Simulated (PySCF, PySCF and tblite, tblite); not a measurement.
# CH3CH2CF(CH3)2 (C₅H₁₁F): conformers and averaged spectra, part 2 of 3

PySCF and tblite. Atoms count from 0. Earlier steps stand in the parts before.

## 7. Couplings, conformer 1: B3LYP/pcJ-1+6-31G*

The job: settings as JSON, then the geometry in Å.

```
{"job": {"xc": "B3LYP", "basis": {"default": "6-31G*", "H": "pcJ-1", "F": "pcJ-1"}, "nuclei": ["H", "F", "P", "Si", "B"], "kind": "j"}, "charge": 0, "multiplicity": 1}
C      2.054653    -0.102507    -0.285526
C      0.696533    -0.774673    -0.456860
C     -0.464964     0.009798     0.165881
C     -1.781886    -0.741496    -0.011512
C     -0.570954     1.440171    -0.351289
F     -0.223198     0.085959     1.542559
H      2.844403    -0.779427    -0.602349
H      2.124726     0.803774    -0.881382
H      2.217103     0.149841     0.759516
H      0.481953    -0.923201    -1.516375
H      0.725626    -1.755642     0.022766
H     -2.576672    -0.228441     0.524793
H     -2.041588    -0.794583    -1.064742
H     -1.694808    -1.750463     0.384770
H      0.305718     2.011470    -0.059688
H     -0.655226     1.438927    -1.434185
H     -1.448417     1.922523     0.073122
```

The program printed:

```text
coarse grid: 13336 points
cycle   1  E = -296.9712427890  dE =  3.497e-01  |g| = 6.541e-01  |ddm| = 3.078e+00
cycle   2  E = -296.9228379951  dE =  4.840e-02  |g| = 8.712e-01  |ddm| = 1.077e+00
cycle   3  E = -297.0603172136  dE = -1.375e-01  |g| = 9.488e-02  |ddm| = 5.886e-01
cycle   4  E = -297.0617635418  dE = -1.446e-03  |g| = 3.423e-02  |ddm| = 8.216e-02
cycle   5  E = -297.0619950190  dE = -2.315e-04  |g| = 3.721e-03  |ddm| = 2.785e-02
cycle   6  E = -297.0619973749  dE = -2.356e-06  |g| = 1.376e-03  |ddm| = 4.176e-03
final grid: 126736 points
cycle   7  E = -297.0334036762  dE = -8.128e-05  |g| = 8.992e-03  |ddm| = 2.567e-02
cycle   8  E = -297.0333890730  dE =  1.460e-05  |g| = 1.250e-02  |ddm| = 1.604e-02
cycle   9  E = -297.0334222172  dE = -3.314e-05  |g| = 1.310e-03  |ddm| = 9.300e-03
cycle  10  E = -297.0334224799  dE = -2.627e-07  |g| = 2.868e-04  |ddm| = 9.664e-04
cycle  11  E = -297.0334224944  dE = -1.449e-08  |g| = 4.498e-05  |ddm| = 2.223e-04
cycle  12  E = -297.0334224948  dE = -4.096e-10  |g| = 1.825e-05  |ddm| = 5.695e-05
converged SCF energy = -297.0334224948

Indirect spin-spin couplings (Hz)
  i      j    bonds     total        FC       PSO       DSO        SD
  5 F    6 H    4      0.308     0.768     0.769    -1.092    -0.137
  5 F    8 H    4      1.406     1.145    -0.888     1.294    -0.145
  5 F    9 H    3     30.706    32.116     0.702    -1.956    -0.156
  5 F   10 H    3      8.579     7.220     1.651     0.206    -0.498
  5 F   11 H    3      8.362     7.654     1.150     0.051    -0.493
  5 F   12 H    3     42.283    43.826     0.611    -2.002    -0.152
  5 F   13 H    3      5.526     4.758     1.254    -0.052    -0.434
  5 F   14 H    3     10.361     9.544     1.140     0.192    -0.514
  5 F   15 H    3     41.375    42.746     0.754    -1.984    -0.140
  5 F   16 H    3      3.381     2.496     1.416    -0.136    -0.394
  6 H    7 H    2    -14.124   -13.626     2.092    -2.590         -
  6 H    8 H    2    -14.601   -14.079     2.029    -2.551         -
  6 H    9 H    3      2.454     2.648     0.415    -0.609         -
  6 H   10 H    3      5.419     5.440     0.053    -0.074         -
  6 H   12 H    5     -0.250     0.004     0.666    -0.920         -
  6 H   13 H    5     -0.201     0.007     0.578    -0.786         -
  6 H   14 H    5     -0.155     0.141     0.697    -0.993         -
  6 H   15 H    5     -0.272     0.023     0.667    -0.963         -
  6 H   16 H    5     -0.567    -0.117     1.105    -1.555         -
  7 H    8 H    2    -13.023   -12.532     1.926    -2.417         -
  7 H    9 H    3      5.525     5.561     0.118    -0.154         -
  7 H   10 H    3     14.349    15.249     1.802    -2.703         -
  7 H   11 H    5     -0.460    -0.134     0.848    -1.174         -
  7 H   12 H    5     -0.177     0.022     0.443    -0.642         -
  7 H   13 H    5     -0.321     0.026     0.882    -1.229         -
  7 H   14 H    5      0.639    -0.059    -1.739     2.437         -
  7 H   15 H    5      0.245    -0.023    -0.698     0.965         -
  7 H   16 H    5     -0.227     0.055     0.692    -0.974         -
  8 H    9 H    3     14.598    15.503     1.814    -2.720         -
  8 H   10 H    3      2.597     2.758     0.287    -0.448         -
  8 H   11 H    5     -0.398    -0.113     0.882    -1.167         -
  8 H   12 H    5     -0.322     0.036     0.906    -1.264         -
  8 H   13 H    5     -0.166     0.039     0.585    -0.790         -
  8 H   14 H    5      0.318    -0.002    -0.910     1.231         -
  8 H   15 H    5     -0.236     0.082     0.685    -1.002         -
  8 H   16 H    5     -0.291    -0.002     0.713    -1.001         -
  9 H   10 H    2    -14.313   -14.032     1.621    -1.903         -
  9 H   12 H    4      1.142     0.728    -1.046     1.460         -
  9 H   13 H    4     -0.234    -0.161     0.134    -0.208         -
  9 H   14 H    4     -0.250     0.019     0.515    -0.785         -
  9 H   15 H    4      0.851     0.460    -0.989     1.380         -
  9 H   16 H    4     -0.500    -0.048     1.003    -1.455         -
 10 H   11 H    4     -0.535    -0.098     1.018    -1.454         -
 10 H   12 H    4     -0.255    -0.092     0.338    -0.500         -
 10 H   13 H    4      0.450    -0.077    -1.297     1.824         -
 10 H   14 H    4     -0.930    -0.418     1.128    -1.639         -
 10 H   16 H    4      1.721     2.267     1.352    -1.898         -
 11 H   12 H    2    -14.272   -13.798     1.976    -2.449         -
 11 H   13 H    2    -13.512   -13.048     1.880    -2.344         -
 11 H   14 H    4     -0.589    -0.145     1.014    -1.458         -
 11 H   15 H    4     -0.304    -0.061     0.478    -0.721         -
 11 H   16 H    4      0.357    -0.099    -1.171     1.628         -
 12 H   13 H    2    -14.073   -13.601     1.972    -2.444         -
 12 H   15 H    4      1.091     0.780    -0.847     1.158         -
 12 H   16 H    4     -0.301    -0.192     0.162    -0.271         -
 13 H   14 H    4      3.574     4.131     1.384    -1.940         -
 13 H   15 H    4     -0.400     0.097     1.075    -1.572         -
 13 H   16 H    4     -0.219     0.265     1.096    -1.580         -
 14 H   15 H    2    -14.188   -13.738     1.899    -2.349         -
 14 H   16 H    2    -13.866   -13.440     1.819    -2.246         -
 15 H   16 H    2    -14.097   -13.634     1.948    -2.411         -
```

Run time: 36 s. Hardware: 1 thread of Arm Neoverse V2, shared host; peak memory 0.92 GiB.

Key values: HOMO -8.51 eV, LUMO 1.19 eV; dipole 1.83 D.

## 8. Couplings, conformer 2: B3LYP/pcJ-1+6-31G*

The job: settings as JSON, then the geometry in Å.

```
{"job": {"xc": "B3LYP", "basis": {"default": "6-31G*", "H": "pcJ-1", "F": "pcJ-1"}, "nuclei": ["H", "F", "P", "Si", "B"], "kind": "j"}, "charge": 0, "multiplicity": 1}
C      1.851822    -0.051675    -0.098180
C      0.704970    -0.655768     0.701160
C     -0.689825    -0.184525     0.273028
C     -1.047601    -0.598195    -1.149922
C     -0.908232     1.307973     0.493749
F     -1.587495    -0.850649     1.121790
H      1.772318    -0.305056    -1.152045
H      1.871703     1.030488     0.000188
H      2.797160    -0.441270     0.272086
H      0.731170    -1.744326     0.611678
H      0.829294    -0.411919     1.758852
H     -2.095686    -0.378452    -1.339511
H     -0.440665    -0.053999    -1.866416
H     -0.889826    -1.665903    -1.282209
H     -0.298907     1.885766    -0.193841
H     -1.954656     1.550965     0.324249
H     -0.652542     1.578576     1.515435
```

The program printed:

```text
coarse grid: 13336 points
cycle   1  E = -296.9720966753  dE =  3.493e-01  |g| = 6.525e-01  |ddm| = 3.078e+00
cycle   2  E = -296.9263183286  dE =  4.578e-02  |g| = 8.636e-01  |ddm| = 1.075e+00
cycle   3  E = -297.0603791440  dE = -1.341e-01  |g| = 8.928e-02  |ddm| = 5.820e-01
cycle   4  E = -297.0616159044  dE = -1.237e-03  |g| = 3.586e-02  |ddm| = 8.061e-02
cycle   5  E = -297.0618724569  dE = -2.566e-04  |g| = 3.911e-03  |ddm| = 3.061e-02
cycle   6  E = -297.0618755138  dE = -3.057e-06  |g| = 1.305e-03  |ddm| = 4.654e-03
final grid: 126736 points
cycle   7  E = -297.0329321115  dE = -7.774e-05  |g| = 9.239e-03  |ddm| = 2.639e-02
cycle   8  E = -297.0329150685  dE =  1.704e-05  |g| = 1.323e-02  |ddm| = 1.636e-02
cycle   9  E = -297.0329511741  dE = -3.611e-05  |g| = 1.357e-03  |ddm| = 9.698e-03
cycle  10  E = -297.0329514612  dE = -2.871e-07  |g| = 2.779e-04  |ddm| = 1.003e-03
cycle  11  E = -297.0329514754  dE = -1.420e-08  |g| = 4.155e-05  |ddm| = 2.197e-04
cycle  12  E = -297.0329514758  dE = -3.770e-10  |g| = 1.413e-05  |ddm| = 5.379e-05
converged SCF energy = -297.0329514758

Indirect spin-spin couplings (Hz)
  i      j    bonds     total        FC       PSO       DSO        SD
  5 F    6 H    4     -1.982    -1.377     0.566    -1.135    -0.036
  5 F    7 H    4     -1.975    -1.372     0.568    -1.135    -0.035
  5 F    8 H    4      1.393     1.393     1.083    -1.206     0.124
  5 F    9 H    3      8.256     7.591     1.020     0.240    -0.595
  5 F   10 H    3      8.196     7.529     1.022     0.238    -0.593
  5 F   11 H    3     10.131     9.437     1.135     0.097    -0.539
  5 F   12 H    3     42.312    43.858     0.587    -1.989    -0.144
  5 F   13 H    3      4.468     3.756     1.223    -0.095    -0.417
  5 F   14 H    3     42.325    43.870     0.588    -1.989    -0.144
  5 F   15 H    3     10.129     9.435     1.136     0.098    -0.538
  5 F   16 H    3      4.474     3.764     1.223    -0.095    -0.417
  6 H    7 H    2    -12.737   -12.251     1.991    -2.476         -
  6 H    8 H    2    -14.620   -14.121     2.088    -2.587         -
  6 H    9 H    3      4.119     4.220     0.225    -0.326         -
  6 H   10 H    3     15.537    16.440     1.822    -2.725         -
  6 H   11 H    5     -0.313    -0.039     0.642    -0.916         -
  6 H   12 H    5      0.662    -0.073    -1.824     2.559         -
  6 H   13 H    5      0.216     0.006    -0.573     0.783         -
  6 H   15 H    5     -0.302     0.029     0.750    -1.081         -
  6 H   16 H    5     -0.310     0.039     0.767    -1.116         -
  7 H    8 H    2    -14.625   -14.126     2.088    -2.586         -
  7 H    9 H    3     15.541    16.445     1.822    -2.725         -
  7 H   10 H    3      4.148     4.247     0.222    -0.321         -
  7 H   11 H    5     -0.301     0.030     0.751    -1.082         -
  7 H   13 H    5     -0.309     0.040     0.767    -1.116         -
  7 H   14 H    5      0.655    -0.079    -1.820     2.554         -
  7 H   15 H    5     -0.319    -0.045     0.642    -0.916         -
  7 H   16 H    5      0.214     0.004    -0.571     0.781         -
  8 H    9 H    3      4.207     4.310     0.211    -0.314         -
  8 H   10 H    3      4.179     4.283     0.213    -0.316         -
  8 H   11 H    5     -0.571    -0.131     1.058    -1.498         -
  8 H   15 H    5     -0.575    -0.136     1.058    -1.498         -
  9 H   10 H    2    -13.657   -13.394     1.521    -1.785         -
  9 H   11 H    4     -0.627    -0.200     1.005    -1.432         -
  9 H   12 H    4     -0.247    -0.013     0.426    -0.659         -
  9 H   13 H    4      0.379    -0.123    -1.249     1.751         -
  9 H   14 H    4     -0.884    -0.342     1.131    -1.673         -
  9 H   15 H    4      1.887     2.427     1.362    -1.902         -
  9 H   16 H    4     -0.442     0.011     1.054    -1.507         -
 10 H   11 H    4      1.887     2.427     1.362    -1.902         -
 10 H   12 H    4     -0.883    -0.341     1.130    -1.672         -
 10 H   13 H    4     -0.441     0.012     1.055    -1.508         -
 10 H   14 H    4     -0.248    -0.015     0.424    -0.657         -
 10 H   15 H    4     -0.627    -0.200     1.005    -1.432         -
 10 H   16 H    4      0.378    -0.125    -1.250     1.753         -
 11 H   12 H    2    -14.721   -14.281     1.918    -2.357         -
 11 H   13 H    2    -13.747   -13.292     1.854    -2.309         -
 11 H   14 H    4     -0.255    -0.088     0.299    -0.466         -
 11 H   15 H    4      0.443     0.049    -1.039     1.433         -
 11 H   16 H    4     -0.545    -0.062     1.109    -1.592         -
 12 H   13 H    2    -13.692   -13.235     1.917    -2.374         -
 12 H   14 H    4      1.208     0.809    -1.066     1.465         -
 12 H   15 H    4     -0.255    -0.088     0.299    -0.466         -
 13 H   15 H    4     -0.544    -0.062     1.109    -1.592         -
 13 H   16 H    4      3.472     4.029     1.384    -1.941         -
 14 H   15 H    2    -14.716   -14.277     1.918    -2.357         -
 14 H   16 H    2    -13.701   -13.244     1.917    -2.373         -
 15 H   16 H    2    -13.744   -13.289     1.854    -2.309         -
```

Run time: 37 s. Hardware: 1 thread of Arm Neoverse V2, shared host; peak memory 0.92 GiB.

This run: HOMO -8.48 eV, LUMO 1.16 eV; dipole 1.95 D.

## 9. Boltzmann average: properties at B97-2/pcSseg-1 in acetonitrile

The job: settings as JSON, then the geometry in Å.

```
{"job": {"study": "conf", "smiles": "CCC(C)(C)F", "search": {"seed": 7512, "n_embed": 60, "ff_keep": 14, "window": 3.0, "nmax": 10, "temps": [150, 200, 250, 298.15, 400], "t_ref": 298.15, "order": 0.001}, "level": {"nmr": {"xc": "B97-2", "basis": "pcSseg-1", "solvent": "acetonitrile"}, "sp": {"xc": "PBE0", "basis": "def2-SVP", "solvent": "acetonitrile"}, "j": {"xc": "B3LYP", "basis": {"default": "6-31G*", "H": "pcJ-1", "F": "pcJ-1"}, "nuclei": ["H", "F", "P", "Si", "B"]}}, "kind": "conf"}, "charge": 0, "multiplicity": 1}
C      2.054653    -0.102507    -0.285526
C      0.696533    -0.774673    -0.456860
C     -0.464964     0.009798     0.165881
C     -1.781886    -0.741496    -0.011512
C     -0.570954     1.440171    -0.351289
F     -0.223198     0.085959     1.542559
H      2.844403    -0.779427    -0.602349
H      2.124726     0.803774    -0.881382
H      2.217103     0.149841     0.759516
H      0.481953    -0.923201    -1.516375
H      0.725626    -1.755642     0.022766
H     -2.576672    -0.228441     0.524793
H     -2.041588    -0.794583    -1.064742
H     -1.694808    -1.750463     0.384770
H      0.305718     2.011470    -0.059688
H     -0.655226     1.438927    -1.434185
H     -1.448417     1.922523     0.073122
```

The program printed:

```text
conformer  sym    E(xTB)   E(DFT)   G(298.15 K)  weight  dipole/D
    1     C1      0.177    0.000    0.000   0.6792    2.244
    2     Cs      0.000    0.081    0.444   0.3208    2.329

mean shielding (ppm) by class
class atoms           150 K      200 K      250 K   298.15 K      400 K
  0 C  0            175.633    175.616    175.608    175.604    175.602
  1 C  1            148.509    148.494    148.487    148.483    148.482
  2 C  2             88.756     88.736     88.726     88.722      88.72
  3 C  3,4          158.858     158.87    158.875    158.878    158.879
  4 F  5            359.416    359.225    359.135    359.093    359.071
  5 H  6,7,8         30.733     30.735     30.735     30.735     30.736
  6 H  9,10          30.123     30.122     30.122     30.122     30.121
  7 H  11,12,13      30.391     30.391     30.391     30.391     30.391
```

Hardware: 1 thread of Arm Neoverse V2, shared host.

The search (ETKDG, MMFF94s, GFN2-xTB) embedded 60 structures, kept 2 distinct ones after the force field and 2 after xTB; 2 were carried on (window 3.0 kcal/mol at the search's own energies). Energies: PBE0/def2-SVP in acetonitrile with D3(BJ).

Conformer by conformer (298 K):

| no. | group | mirror pair | ΔE xTB | ΔE DFT | ΔG | weight (%) | μ (D) | C0–C1–C2–F5 (°) | A, B, C (GHz) |
| --- | --- | --- | --- | --- | --- | --- | --- | --- | --- |
| 1 | C1 | yes | 0.18 | 0.00 | 0.00 | 67.9 | 2.24 | -62 | 4.58, 2.62, 2.56 |
| 2 | Cs | no | 0.00 | 0.08 | 0.44 | 32.1 | 2.33 | 180 | 4.46, 2.56, 2.54 |

Energies in kcal/mol. ΔG holds xTB vibrations and rotation, symmetry numbers and mirror pairs.

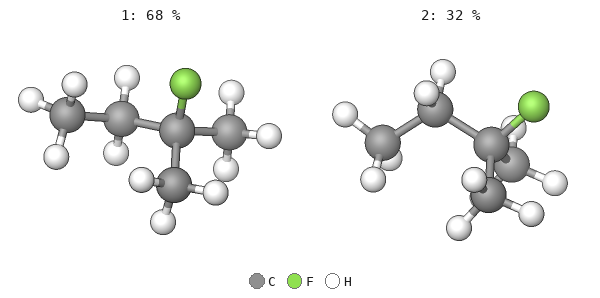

The conformers with their weights.

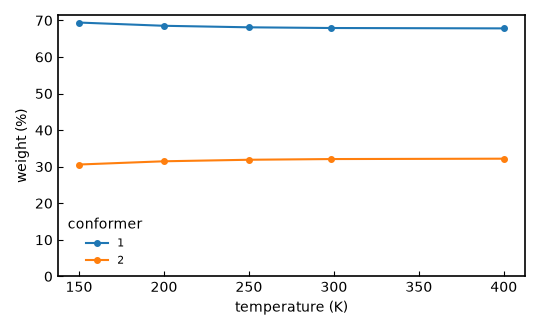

Weights against temperature.

Other ways of weighting, at the same temperature:

| scheme | 1 | 2 | mean μ (D) |
| --- | --- | --- | --- |
| DFT free energy | 68 | 32 | 2.27 |
| DFT energy, symmetry counted | 70 | 30 | 2.27 |
| DFT energy alone | 53 | 47 | 2.28 |
| xTB energy, symmetry counted | 60 | 40 | 2.28 |
| xTB free energy | 58 | 42 | 2.28 |
| lowest conformer only | 100 | 0 | 2.24 |
| equal weights | 50 | 50 | 2.29 |
| conformers found from three starts alone | 100 | 0 | 2.24 |

Shifts against references run at the same level (13C TMS 187.1, 1H TMS 31.80 ppm of shielding), by class of atoms, at 298 K:

| atoms | environment | no. 1 | no. 2 | average |
| --- | --- | --- | --- | --- |
| C2 | fully substituted sp3 carbon bonded to F | 97.6 | 99.9 | 98.4 |
| C1 | sp3 CH2 | 38.1 | 39.8 | 38.6 |
| C3, C4 | methyl carbon | 28.6 | 27.3 | 28.2 |
| C0 | methyl carbon | 10.9 | 12.8 | 11.5 |
| H9, H10 | hydrogen on an sp3 CH2 | 1.63 | 1.77 | 1.68 |
| H11, H12, H13 and 3 more | hydrogen on a methyl carbon | 1.40 | 1.41 | 1.41 |
| H6, H7, H8 | hydrogen on a methyl carbon | 1.10 | 0.97 | 1.06 |
| F5 | fluorine on an sp3 carbon | 366.0 (σ) | 344.4 (σ) | 359.1 (σ) |

Couplings (Hz, B3LYP/pcJ-1+6-31G*; one pair named for each class), from conformers that hold 100 % of the weight:

| pair | bonds | no. 1 | no. 2 | average |
| --- | --- | --- | --- | --- |
| H9–H10 | 2 | -14.3 | -13.7 | -14.1 |
| H11–H12 | 2 | -14.0 | -14.1 | -14.0 |
| H6–H7 | 2 | -13.9 | -14.0 | -13.9 |
| F5–H11 | 3 | 18.6 | 19.0 | 18.7 |
| F5–H9 | 3 | 19.6 | 8.2 | 16.0 |
| H6–H9 | 3 | 7.5 | 8.0 | 7.6 |

Effective distances for nuclear Overhauser effects, ⟨r⁻⁶⟩^(−1/6) over all pairs of two classes (Å): H6···H9 2.60; H9···H11 3.04; H6···H11 3.28.

## 10. Shieldings, conformer 1: B97-2/pcSseg-1 in acetonitrile

The job: settings as JSON, then the geometry in Å.

```
{"job": {"xc": "B97-2", "basis": "pcSseg-1", "solvent": "acetonitrile", "kind": "nmr", "pop": false}, "charge": 0, "multiplicity": 1}
C      2.070700    -0.126300    -0.262800
C      0.691800    -0.762400    -0.472600
C     -0.450800     0.015400     0.174600
C     -1.774700    -0.731500    -0.012700
C     -0.591700     1.437000    -0.363700
F     -0.227600     0.108600     1.511300
H      2.848000    -0.781900    -0.646100
H      2.148000     0.829800    -0.796800
H      2.265100     0.057500     0.799700
H      0.514700    -0.903500    -1.532100
H      0.730900    -1.768700    -0.014500
H     -2.594700    -0.223300     0.510500
H     -2.044600    -0.846700    -1.050500
H     -1.702900    -1.737300     0.440700
H      0.281100     2.052000    -0.111200
H     -0.719000     1.445800    -1.446200
H     -1.451400     1.947400     0.081900
```

The program printed:

```text
coarse grid: 13336 points
cycle   1  E = -296.7743031117  dE =  3.663e-01  |g| = 5.931e-01  |ddm| = 3.323e+00
cycle   2  E = -296.7506525983  dE =  2.365e-02  |g| = 7.297e-01  |ddm| = 8.741e-01
cycle   3  E = -296.8442606197  dE = -9.361e-02  |g| = 6.527e-02  |ddm| = 4.838e-01
cycle   4  E = -296.8449654126  dE = -7.048e-04  |g| = 2.515e-02  |ddm| = 5.815e-02
cycle   5  E = -296.8450925349  dE = -1.271e-04  |g| = 2.456e-03  |ddm| = 1.972e-02
cycle   6  E = -296.8450936083  dE = -1.073e-06  |g| = 7.308e-04  |ddm| = 2.207e-03
final grid: 126736 points
cycle   7  E = -296.8792976508  dE = -7.256e-05  |g| = 6.460e-03  |ddm| = 3.215e-02
cycle   8  E = -296.8792933870  dE =  4.264e-06  |g| = 8.487e-03  |ddm| = 8.881e-03
cycle   9  E = -296.8793034793  dE = -1.009e-05  |g| = 4.767e-04  |ddm| = 5.276e-03
cycle  10  E = -296.8793035128  dE = -3.356e-08  |g| = 2.414e-04  |ddm| = 5.139e-04
cycle  11  E = -296.8793035278  dE = -1.497e-08  |g| = 1.636e-05  |ddm| = 2.283e-04
cycle  12  E = -296.8793035278  dE = -4.616e-11  |g| = 7.514e-06  |ddm| = 1.891e-05
converged SCF energy = -296.8793035278

GIAO shielding tensors (ppm)
atom      isotropic    diamagn.    paramagn.     s11        s22        s33       span
  0 C      174.880     246.757     -71.877    166.877    172.942    184.821     17.944
  1 C      149.939     249.359     -99.420    138.846    139.722    171.250     32.404
  2 C       97.230     240.613    -143.383     71.328     73.488    146.875     75.547
  3 C      154.153     248.006     -93.852    134.833    140.089    187.538     52.705
  4 C      160.640     249.336     -88.696    142.801    152.685    186.433     43.633
  5 F      377.702     478.600    -100.898    359.043    365.267    408.796     49.754
  6 H       30.752      28.483       2.269     26.064     28.009     38.183     12.120
  7 H       30.435      30.258       0.177     25.607     29.633     36.066     10.459
  8 H       30.422      30.376       0.046     25.775     29.506     35.983     10.208
  9 H       30.379      32.342      -1.963     26.016     29.921     35.199      9.183
 10 H       29.774      31.814      -2.041     24.812     30.109     34.400      9.587
 11 H       30.077      29.895       0.182     26.385     28.070     35.777      9.392
 12 H       30.612      30.521       0.092     27.309     28.243     36.286      8.977
 13 H       30.038      30.068      -0.030     26.277     28.273     35.565      9.287
 14 H       29.895      31.301      -1.405     25.337     29.509     34.839      9.502
 15 H       30.731      30.987      -0.257     27.335     27.963     36.894      9.559
 16 H       30.276      30.543      -0.268     26.649     28.444     35.734      9.086
```

Wall time 17 s (1 thread of Arm Neoverse V2, shared host); peak memory 0.96 GiB.

Key values: HOMO -8.51 eV, LUMO 1.65 eV; dipole 2.18 D.

The input is unsound on purpose (geometries not relaxed beyond the force field), so these values are not to be used.

(Continued in part 3 of 3.)
